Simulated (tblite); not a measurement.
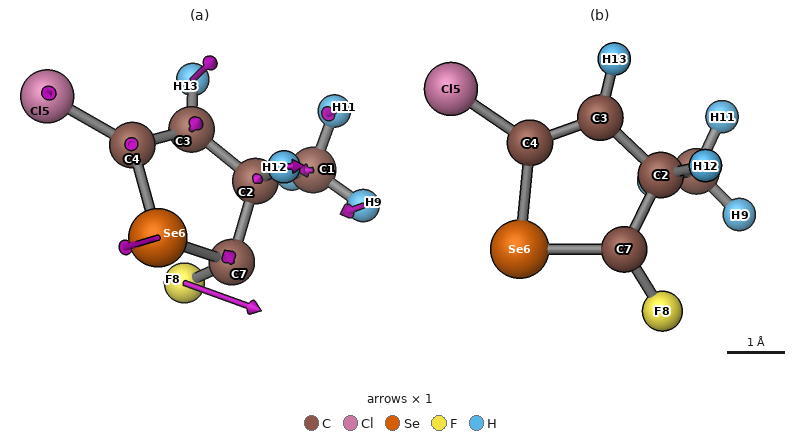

The structure of C5H5ClFSe (multiplicity 2) before (left) and after (right) a relaxation, at one scale. The purple arrows give the displacements, at their true length.

Style: ball-and-stick. Shown at a tilt.

Level of theory: GFN2-xTB geometry optimisation, gas phase (tblite). 

> Describe what moved and what it gained.

The largest move after the best rigid fit is that of the F atom, 1.77 Å. Largest moves by element: F 1.77 Å, Se 1.59 Å, H 1.28 Å, C 0.50 Å, Cl 0.44 Å. Some distances before and after: C–Se 1.991 → 1.887 Å, C–H 1.148 → 1.097 Å, C–Cl 1.755 → 1.706 Å, C–F 1.397 → 1.349 Å. Bond angles that change, for instance: C–C–Se 92.9° → 113.5°, Se–C–F 101.2° → 116.9°, C–C–Se 105.0° → 115.2°. Over 78 geometry steps the energy falls by 1.481 eV. Cost: 0.63 s on 1 thread of Arm Neoverse V1, with other jobs on the host.
